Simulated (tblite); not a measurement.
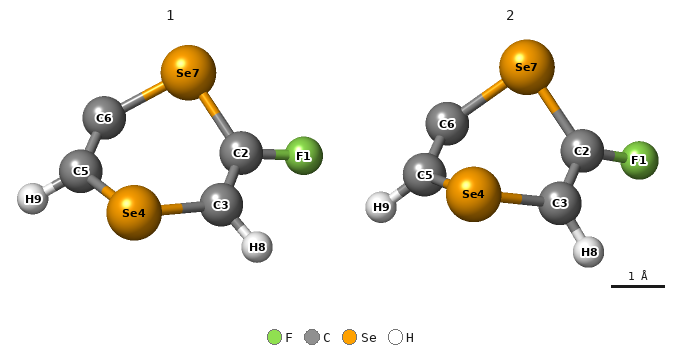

Two geometries of C₄H₂FSe₂ (multiplicity 2), drawn at one scale. One is the start of a relaxation, the other its converged end. Style: ball-and-stick. Shown at a tilt.

Method: GFN2-xTB geometry optimisation, gas phase in tblite 0.8.0. 

Which geometry has the lower energy?

Answer. Structure 1 is the relaxed one. The largest move after the best rigid fit is that of Se4, 0.38 Å. By element the largest moves are Se 0.38 Å, H 0.25 Å, C 0.18 Å, F 0.18 Å. Near-neighbour distances that change, for instance: Se4–Se7 3.300 → 3.577 Å, C6–Se7 1.928 → 1.831 Å, Se4–C5 1.934 → 1.997 Å, C3–Se4 1.925 → 1.876 Å. Among the angles between lasting bonds that change: C5–C6–Se7 121.1° → 131.9°, Se4–C5–H9 119.9° → 111.9°, F1–C2–Se7 119.7° → 113.1°. The energy falls by 41.2 kJ/mol in 34 geometry steps. The run took 0.16 s on 1 thread of Arm Neoverse V2 (shared host).
